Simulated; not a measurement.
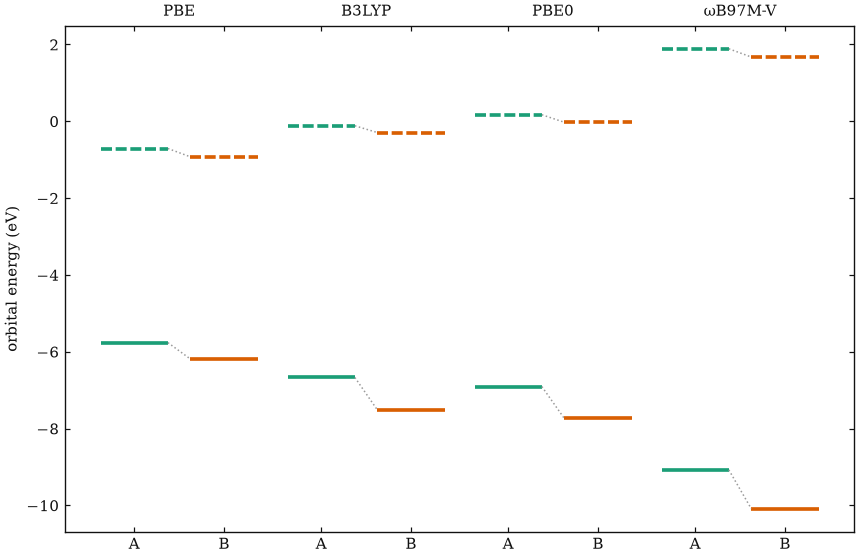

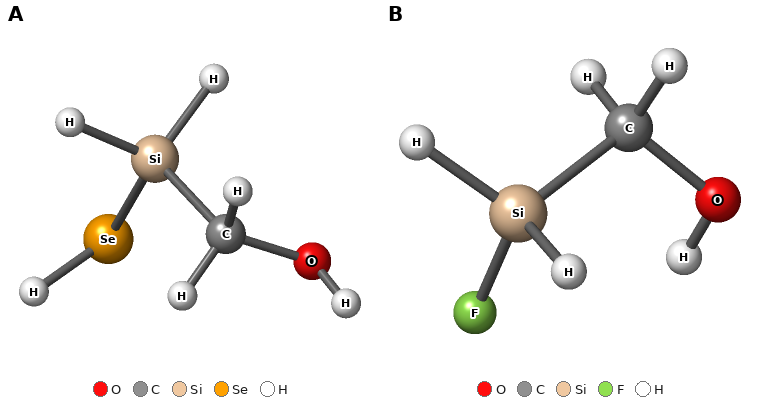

One change: A, CH₆OSeSi (SMILES OC[SiH2][SeH]), becomes B, CH₅FOSi (SMILES OC[SiH2]F). SeH on Si is replaced by F. HOMO (solid) and LUMO (dashed) computed in def2-TZVPP at PBE0-D4/def2-TZVP geometries, both minima by their frequencies, gas phase. Empty levels above zero depend strongly on the basis.

### What does the change do to HOMO and LUMO?

PBE: the HOMO falls by 0.43 eV, the LUMO falls by 0.22 eV, and the separation goes from 5.05 to 5.26 eV. B3LYP: the HOMO falls by 0.84 eV, the LUMO falls by 0.18 eV, and the separation goes from 6.55 to 7.22 eV. PBE0: the HOMO falls by 0.83 eV, the LUMO falls by 0.20 eV, and the separation goes from 7.08 to 7.71 eV. ωB97M-V: the HOMO falls by 1.01 eV, the LUMO falls by 0.21 eV, and the separation goes from 10.96 to 11.76 eV.

### Do the functionals agree on the effect?

They agree on the direction for both levels; the HOMO shift lies between −1.01 and −0.43 eV and the LUMO shift between −0.22 and −0.18 eV, while the separations themselves differ by up to 6.5 eV between functionals.

Known limits of this run: one conformer of each flexible molecule.
